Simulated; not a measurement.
Molecular dynamics, with input and output: C2H7Al (part 1 of 3)

- system: C2H7Al
- method: RKS PBE/cc-pVDZ

It belongs to a series of runs on one base structure; here: dynamics from the highest image of the converged band. Figures and captions count atoms from 1; the log counts them from 0 in places.

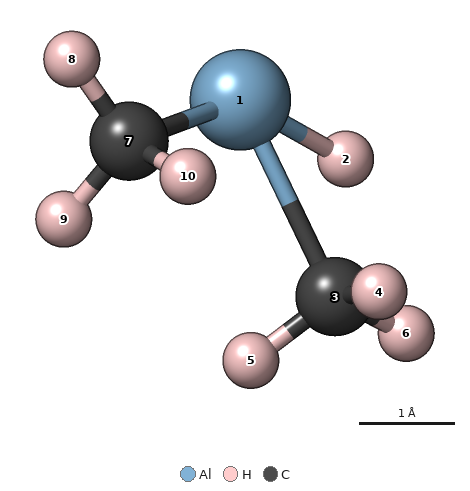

The input geometry (ball-and-stick view, seen at a tilt; atoms are numbered from 1 in the order of the input). Sticks mark near contacts. Bond lengths as drawn: Al–C 1.99 to 2.30 Å, Al–H 1.60 Å and C–H 1.11 Å.

**Summary**

```tsv
quantity	value
outcome	finished
mean temperature over the second half	1471 K
trajectory	200 steps, 100 fs
ensemble	nve
temperature in the input	300.0 K
time step	0.5 fs
potential energy (last step)	−8776.5275 eV
mean-field energy (last step)	−8776.5275 eV
largest force (length of the vector) (last step)	4.520 eV/Å
hardware	2 threads of Arm Neoverse V2, 24 GiB of memory available, shared host
wall time	3.2 min (CPU time 6.3 min)
peak memory	0.11 GiB
```

**Notes**

So short a trajectory is not equilibrated.

**The input**
```yaml
crystal:
  periodic: [false, false, false]
  atoms:
    - { symbol: Al, position_ang: [-0.377624, -0.274571, 0.963749] }
    - { symbol: H, position_ang: [1.033675, -0.085511, 1.697915] }
    - { symbol: C, position_ang: [1.68959, 0.197398, 0.076431] }
    - { symbol: H, position_ang: [1.796262, -0.68819, -0.589794] }
    - { symbol: H, position_ang: [1.472544, 1.113021, -0.516551] }
    - { symbol: H, position_ang: [2.6337, 0.339637, 0.63736] }
    - { symbol: C, position_ang: [-1.263716, -0.175686, -0.816593] }
    - { symbol: H, position_ang: [-2.334119, -0.455036, -0.7825] }
    - { symbol: H, position_ang: [-1.178328, 0.866189, -1.194644] }
    - { symbol: H, position_ang: [-0.735286, -0.837353, -1.535475] }
basis:
  gaussian: { orbitals: cc-pVDZ }
hamiltonian:
  xc: pbe
md:
  timestep: 0.5
  n_steps: 200
  ensemble: nve
  temperature: 300.0
  initial_velocities: maxwell_boltzmann
  seed: 11176
```

Command:
```bash
dft run input.yaml --threads 2 --pin off --max-ram 3072MiB --backend cpu --events-out ev --progress --plain --runs-dir out
```

**Log**
```
Engine: dft, aarch64-unknown-linux-gnu
Functional definition: PBE
  parameter kappa = 0.804
  parameter beta = 0.06672455060314922
  exchange = pbe_x(kappa = kappa, mu = beta*pi^2/3)
  correlation = pbe_c(beta = beta)
1019 factors; their error is unknown
mean field evaluation 1: about -8756.7567 eV, gradient 8.0e1 eV
mean field evaluation 2: about -8671.8835 eV, gradient 1.4e2 eV
mean field evaluation 4: about -8768.2077 eV, gradient 4.2e1 eV
mean field evaluation 8: about -8775.1467 eV, gradient 2.3e-1 eV
mean field evaluation 16: about -8775.1092 eV, gradient 1.0e-3 eV
mean field -8775.10922376 eV, -322.4793159904 hartree, gradient 4.0e-5 eV, S^2 0.000000; 0 other end points of the search recorded, 0 dependent functions left out
the calculation of the forces begins
reference -8775.10925886 eV, -322.4793172805 hartree; 16, 16 occupied and 65, 65 virtual orbitals, 1019 factors
md step     0: t =     0.00 fs  T =   300.0 K  F+E_penalty+E_count = -8775.10922376 eV  E_kin = 0.310224 eV  conserved = -8774.79899976 eV  (28 SCF iters)
these checks for a lower state are left out or cut short: starts, cluster_reference, orbital_swaps, neighbouring_geometries, increment
1019 factors; their error is unknown
mean field -8775.09886864 eV, -322.4789354468 hartree, gradient 1.3e-5 eV, S^2 0.000000; 0 other end points of the search recorded, 0 dependent functions left out
the calculation of the forces begins
reference -8775.09890383 eV, -322.4789367401 hartree; 16, 16 occupied and 65, 65 virtual orbitals, 1019 factors
md step     1: t =     0.50 fs  T =   290.1 K  F+E_penalty+E_count = -8775.09886864 eV  E_kin = 0.299941 eV  conserved = -8774.79892764 eV  (31 SCF iters)
[... from here on the SCF iterations and repeated set-up lines of each step are left out, up to the last step ...]
md step     2: t =     1.00 fs  T =   262.1 K  F+E_penalty+E_count = -8775.06956387 eV  E_kin = 0.270997 eV  conserved = -8774.79856695 eV  (31 SCF iters)
md step     3: t =     1.50 fs  T =   221.7 K  F+E_penalty+E_count = -8775.02727615 eV  E_kin = 0.229280 eV  conserved = -8774.79799615 eV  (31 SCF iters)
md step     4: t =     2.00 fs  T =   177.8 K  F+E_penalty+E_count = -8774.98118115 eV  E_kin = 0.183812 eV  conserved = -8774.79736870 eV  (31 SCF iters)
md step     5: t =     2.50 fs  T =   139.6 K  F+E_penalty+E_count = -8774.94124618 eV  E_kin = 0.144380 eV  conserved = -8774.79686583 eV  (29 SCF iters)
md step     6: t =     3.00 fs  T =   114.9 K  F+E_penalty+E_count = -8774.91542088 eV  E_kin = 0.118793 eV  conserved = -8774.79662793 eV  (29 SCF iters)
md step     7: t =     3.50 fs  T =   107.1 K  F+E_penalty+E_count = -8774.90748166 eV  E_kin = 0.110782 eV  conserved = -8774.79669925 eV  (29 SCF iters)
md step     8: t =     4.00 fs  T =   115.4 K  F+E_penalty+E_count = -8774.91635050 eV  E_kin = 0.119331 eV  conserved = -8774.79701941 eV  (29 SCF iters)
md step     9: t =     4.50 fs  T =   135.0 K  F+E_penalty+E_count = -8774.93701912 eV  E_kin = 0.139558 eV  conserved = -8774.79746074 eV  (31 SCF iters)
md step    10: t =     5.00 fs  T =   159.2 K  F+E_penalty+E_count = -8774.96252776 eV  E_kin = 0.164646 eV  conserved = -8774.79788151 eV  (31 SCF iters)
md step    11: t =     5.50 fs  T =   181.8 K  F+E_penalty+E_count = -8774.98617848 eV  E_kin = 0.188008 eV  conserved = -8774.79817068 eV  (31 SCF iters)
md step    12: t =     6.00 fs  T =   198.3 K  F+E_penalty+E_count = -8775.00329155 eV  E_kin = 0.205022 eV  conserved = -8774.79827000 eV  (31 SCF iters)
md step    13: t =     6.50 fs  T =   206.9 K  F+E_penalty+E_count = -8775.01212461 eV  E_kin = 0.213943 eV  conserved = -8774.79818205 eV  (31 SCF iters)
md step    14: t =     7.00 fs  T =   208.8 K  F+E_penalty+E_count = -8775.01383737 eV  E_kin = 0.215874 eV  conserved = -8774.79796333 eV  (29 SCF iters)
md step    15: t =     7.50 fs  T =   206.9 K  F+E_penalty+E_count = -8775.01160843 eV  E_kin = 0.213902 eV  conserved = -8774.79770618 eV  (31 SCF iters)
md step    16: t =     8.00 fs  T =   204.7 K  F+E_penalty+E_count = -8775.00920435 eV  E_kin = 0.211696 eV  conserved = -8774.79750822 eV  (31 SCF iters)
md step    17: t =     8.50 fs  T =   205.1 K  F+E_penalty+E_count = -8775.00947677 eV  E_kin = 0.212039 eV  conserved = -8774.79743762 eV  (31 SCF iters)
md step    18: t =     9.00 fs  T =   208.7 K  F+E_penalty+E_count = -8775.01332032 eV  E_kin = 0.215812 eV  conserved = -8774.79750859 eV  (30 SCF iters)
md step    19: t =     9.50 fs  T =   214.5 K  F+E_penalty+E_count = -8775.01946707 eV  E_kin = 0.221788 eV  conserved = -8774.79767895 eV  (31 SCF iters)
md step    20: t =    10.00 fs  T =   219.8 K  F+E_penalty+E_count = -8775.02515644 eV  E_kin = 0.227288 eV  conserved = -8774.79786860 eV  (30 SCF iters)
md step    21: t =    10.50 fs  T =   221.8 K  F+E_penalty+E_count = -8775.02739139 eV  E_kin = 0.229403 eV  conserved = -8774.79798878 eV  (32 SCF iters)
md step    22: t =    11.00 fs  T =   218.9 K  F+E_penalty+E_count = -8775.02433436 eV  E_kin = 0.226367 eV  conserved = -8774.79796773 eV  (32 SCF iters)
md step    23: t =    11.50 fs  T =   211.4 K  F+E_penalty+E_count = -8775.01642487 eV  E_kin = 0.218653 eV  conserved = -8774.79777166 eV  (31 SCF iters)
md step    24: t =    12.00 fs  T =   202.6 K  F+E_penalty+E_count = -8775.00687931 eV  E_kin = 0.209458 eV  conserved = -8774.79742084 eV  (31 SCF iters)
md step    25: t =    12.50 fs  T =   197.6 K  F+E_penalty+E_count = -8775.00132261 eV  E_kin = 0.204325 eV  conserved = -8774.79699728 eV  (31 SCF iters)
md step    26: t =    13.00 fs  T =   202.9 K  F+E_penalty+E_count = -8775.00647133 eV  E_kin = 0.209844 eV  conserved = -8774.79662751 eV  (32 SCF iters)
md step    27: t =    13.50 fs  T =   224.1 K  F+E_penalty+E_count = -8775.02815218 eV  E_kin = 0.231715 eV  conserved = -8774.79643766 eV  (30 SCF iters)
md step    28: t =    14.00 fs  T =   263.9 K  F+E_penalty+E_count = -8775.06936333 eV  E_kin = 0.272869 eV  conserved = -8774.79649449 eV  (29 SCF iters)
md step    29: t =    14.50 fs  T =   321.5 K  F+E_penalty+E_count = -8775.12925774 eV  E_kin = 0.332488 eV  conserved = -8774.79677021 eV  (30 SCF iters)
md step    30: t =    15.00 fs  T =   393.0 K  F+E_penalty+E_count = -8775.20356711 eV  E_kin = 0.406411 eV  conserved = -8774.79715638 eV  (30 SCF iters)
md step    31: t =    15.50 fs  T =   472.6 K  F+E_penalty+E_count = -8775.28626049 eV  E_kin = 0.488744 eV  conserved = -8774.79751690 eV  (30 SCF iters)
md step    32: t =    16.00 fs  T =   555.0 K  F+E_penalty+E_count = -8775.37165036 eV  E_kin = 0.573906 eV  conserved = -8774.79774392 eV  (30 SCF iters)
md step    33: t =    16.50 fs  T =   636.6 K  F+E_penalty+E_count = -8775.45609823 eV  E_kin = 0.658311 eV  conserved = -8774.79778709 eV  (30 SCF iters)
md step    34: t =    17.00 fs  T =   716.8 K  F+E_penalty+E_count = -8775.53884463 eV  E_kin = 0.741191 eV  conserved = -8774.79765407 eV  (29 SCF iters)
md step    35: t =    17.50 fs  T =   797.4 K  F+E_penalty+E_count = -8775.62192537 eV  E_kin = 0.824529 eV  conserved = -8774.79739592 eV  (30 SCF iters)
md step    36: t =    18.00 fs  T =   882.2 K  F+E_penalty+E_count = -8775.70937715 eV  E_kin = 0.912286 eV  conserved = -8774.79709128 eV  (28 SCF iters)
md step    37: t =    18.50 fs  T =   975.9 K  F+E_penalty+E_count = -8775.80598566 eV  E_kin = 1.009153 eV  conserved = -8774.79683286 eV  (29 SCF iters)
md step    38: t =    19.00 fs  T =  1082.2 K  F+E_penalty+E_count = -8775.91582713 eV  E_kin = 1.119118 eV  conserved = -8774.79670962 eV  (27 SCF iters)
md step    39: t =    19.50 fs  T =  1203.1 K  F+E_penalty+E_count = -8776.04090009 eV  E_kin = 1.244116 eV  conserved = -8774.79678397 eV  (27 SCF iters)
md step    40: t =    20.00 fs  T =  1337.5 K  F+E_penalty+E_count = -8776.18019194 eV  E_kin = 1.383118 eV  conserved = -8774.79707424 eV  (27 SCF iters)
md step    41: t =    20.50 fs  T =  1481.4 K  F+E_penalty+E_count = -8776.32944635 eV  E_kin = 1.531897 eV  conserved = -8774.79754982 eV  (27 SCF iters)
md step    42: t =    21.00 fs  T =  1628.1 K  F+E_penalty+E_count = -8776.48169837 eV  E_kin = 1.683560 eV  conserved = -8774.79813823 eV  (27 SCF iters)
md step    43: t =    21.50 fs  T =  1769.4 K  F+E_penalty+E_count = -8776.62844948 eV  E_kin = 1.829709 eV  conserved = -8774.79874067 eV  (27 SCF iters)
md step    44: t =    22.00 fs  T =  1897.3 K  F+E_penalty+E_count = -8776.76122218 eV  E_kin = 1.961972 eV  conserved = -8774.79925062 eV  (27 SCF iters)
md step    45: t =    22.50 fs  T =  2005.3 K  F+E_penalty+E_count = -8776.87317910 eV  E_kin = 2.073603 eV  conserved = -8774.79957609 eV  (27 SCF iters)
md step    46: t =    23.00 fs  T =  2089.5 K  F+E_penalty+E_count = -8776.96042400 eV  E_kin = 2.160749 eV  conserved = -8774.79967540 eV  (27 SCF iters)
md step    47: t =    23.50 fs  T =  2149.7 K  F+E_penalty+E_count = -8777.02251161 eV  E_kin = 2.222936 eV  conserved = -8774.79957593 eV  (28 SCF iters)
md step    48: t =    24.00 fs  T =  2188.0 K  F+E_penalty+E_count = -8777.06189227 eV  E_kin = 2.262521 eV  conserved = -8774.79937128 eV  (28 SCF iters)
md step    49: t =    24.50 fs  T =  2208.0 K  F+E_penalty+E_count = -8777.08240254 eV  E_kin = 2.283220 eV  conserved = -8774.79918223 eV  (28 SCF iters)
md step    50: t =    25.00 fs  T =  2212.9 K  F+E_penalty+E_count = -8777.08739972 eV  E_kin = 2.288301 eV  conserved = -8774.79909846 eV  (28 SCF iters)
md step    51: t =    25.50 fs  T =  2204.2 K  F+E_penalty+E_count = -8777.07842110 eV  E_kin = 2.279288 eV  conserved = -8774.79913325 eV  (28 SCF iters)
md step    52: t =    26.00 fs  T =  2181.4 K  F+E_penalty+E_count = -8777.05501038 eV  E_kin = 2.255785 eV  conserved = -8774.79922515 eV  (28 SCF iters)
md step    53: t =    26.50 fs  T =  2143.4 K  F+E_penalty+E_count = -8777.01568694 eV  E_kin = 2.216408 eV  conserved = -8774.79927870 eV  (29 SCF iters)
md step    54: t =    27.00 fs  T =  2089.0 K  F+E_penalty+E_count = -8776.95945515 eV  E_kin = 2.160241 eV  conserved = -8774.79921410 eV  (29 SCF iters)
md step    55: t =    27.50 fs  T =  2019.3 K  F+E_penalty+E_count = -8776.88707867 eV  E_kin = 2.088077 eV  conserved = -8774.79900184 eV  (29 SCF iters)
md step    56: t =    28.00 fs  T =  1936.9 K  F+E_penalty+E_count = -8776.80160955 eV  E_kin = 2.002948 eV  conserved = -8774.79866137 eV  (28 SCF iters)
md step    57: t =    28.50 fs  T =  1846.9 K  F+E_penalty+E_count = -8776.70812518 eV  E_kin = 1.909876 eV  conserved = -8774.79824920 eV  (28 SCF iters)
md step    58: t =    29.00 fs  T =  1755.2 K  F+E_penalty+E_count = -8776.61286866 eV  E_kin = 1.815029 eV  conserved = -8774.79783979 eV  (28 SCF iters)
md step    59: t =    29.50 fs  T =  1667.7 K  F+E_penalty+E_count = -8776.52207769 eV  E_kin = 1.724569 eV  conserved = -8774.79750911 eV  (28 SCF iters)
md step    60: t =    30.00 fs  T =  1589.3 K  F+E_penalty+E_count = -8776.44078298 eV  E_kin = 1.643466 eV  conserved = -8774.79731679 eV  (28 SCF iters)
md step    61: t =    30.50 fs  T =  1522.7 K  F+E_penalty+E_count = -8776.37186786 eV  E_kin = 1.574580 eV  conserved = -8774.79728834 eV  (28 SCF iters)
md step    62: t =    31.00 fs  T =  1468.2 K  F+E_penalty+E_count = -8776.31566272 eV  E_kin = 1.518256 eV  conserved = -8774.79740669 eV  (28 SCF iters)
md step    63: t =    31.50 fs  T =  1424.1 K  F+E_penalty+E_count = -8776.27020915 eV  E_kin = 1.472591 eV  conserved = -8774.79761778 eV  (28 SCF iters)
md step    64: t =    32.00 fs  T =  1387.0 K  F+E_penalty+E_count = -8776.23210680 eV  E_kin = 1.434258 eV  conserved = -8774.79784856 eV  (28 SCF iters)
md step    65: t =    32.50 fs  T =  1353.5 K  F+E_penalty+E_count = -8776.19766429 eV  E_kin = 1.399636 eV  conserved = -8774.79802808 eV  (28 SCF iters)
md step    66: t =    33.00 fs  T =  1320.9 K  F+E_penalty+E_count = -8776.16402526 eV  E_kin = 1.365922 eV  conserved = -8774.79810331 eV  (29 SCF iters)
md step    67: t =    33.50 fs  T =  1288.1 K  F+E_penalty+E_count = -8776.13001385 eV  E_kin = 1.331965 eV  conserved = -8774.79804847 eV  (30 SCF iters)
md step    68: t =    34.00 fs  T =  1255.9 K  F+E_penalty+E_count = -8776.09653662 eV  E_kin = 1.298665 eV  conserved = -8774.79787172 eV  (28 SCF iters)
md step    69: t =    34.50 fs  T =  1227.0 K  F+E_penalty+E_count = -8776.06642763 eV  E_kin = 1.268807 eV  conserved = -8774.79762015 eV  (28 SCF iters)
md step    70: t =    35.00 fs  T =  1205.2 K  F+E_penalty+E_count = -8776.04368570 eV  E_kin = 1.246312 eV  conserved = -8774.79737361 eV  (28 SCF iters)
md step    71: t =    35.50 fs  T =  1194.3 K  F+E_penalty+E_count = -8776.03222286 eV  E_kin = 1.235002 eV  conserved = -8774.79722066 eV  (28 SCF iters)
md step    72: t =    36.00 fs  T =  1196.5 K  F+E_penalty+E_count = -8776.03450050 eV  E_kin = 1.237277 eV  conserved = -8774.79722316 eV  (27 SCF iters)
md step    73: t =    36.50 fs  T =  1211.9 K  F+E_penalty+E_count = -8776.05059287 eV  E_kin = 1.253205 eV  conserved = -8774.79738759 eV  (27 SCF iters)
md step    74: t =    37.00 fs  T =  1238.2 K  F+E_penalty+E_count = -8776.07809579 eV  E_kin = 1.280431 eV  conserved = -8774.79766451 eV  (28 SCF iters)
md step    75: t =    37.50 fs  T =  1271.6 K  F+E_penalty+E_count = -8776.11288674 eV  E_kin = 1.314909 eV  conserved = -8774.79797741 eV  (28 SCF iters)
md step    76: t =    38.00 fs  T =  1307.5 K  F+E_penalty+E_count = -8776.15031207 eV  E_kin = 1.352052 eV  conserved = -8774.79826003 eV  (28 SCF iters)
md step    77: t =    38.50 fs  T =  1342.0 K  F+E_penalty+E_count = -8776.18623241 eV  E_kin = 1.387749 eV  conserved = -8774.79848345 eV  (28 SCF iters)
md step    78: t =    39.00 fs  T =  1372.1 K  F+E_penalty+E_count = -8776.21752776 eV  E_kin = 1.418869 eV  conserved = -8774.79865874 eV  (27 SCF iters)
md step    79: t =    39.50 fs  T =  1395.6 K  F+E_penalty+E_count = -8776.24199311 eV  E_kin = 1.443166 eV  conserved = -8774.79882677 eV  (27 SCF iters)
md step    80: t =    40.00 fs  T =  1410.6 K  F+E_penalty+E_count = -8776.25775949 eV  E_kin = 1.458712 eV  conserved = -8774.79904755 eV  (27 SCF iters)
md step    81: t =    40.50 fs  T =  1414.8 K  F+E_penalty+E_count = -8776.26242947 eV  E_kin = 1.463048 eV  conserved = -8774.79938161 eV  (27 SCF iters)
md step    82: t =    41.00 fs  T =  1404.5 K  F+E_penalty+E_count = -8776.25222682 eV  E_kin = 1.452366 eV  conserved = -8774.79986071 eV  (27 SCF iters)
md step    83: t =    41.50 fs  T =  1374.3 K  F+E_penalty+E_count = -8776.22160061 eV  E_kin = 1.421150 eV  conserved = -8774.80045100 eV  (27 SCF iters)
md step    84: t =    42.00 fs  T =  1318.0 K  F+E_penalty+E_count = -8776.16390278 eV  E_kin = 1.362910 eV  conserved = -8774.80099290 eV  (28 SCF iters)
md step    85: t =    42.50 fs  T =  1230.7 K  F+E_penalty+E_count = -8776.07384277 eV  E_kin = 1.272631 eV  conserved = -8774.80121189 eV  (28 SCF iters)
md step    86: t =    43.00 fs  T =  1113.0 K  F+E_penalty+E_count = -8775.95164994 eV  E_kin = 1.150885 eV  conserved = -8774.80076458 eV  (28 SCF iters)
```
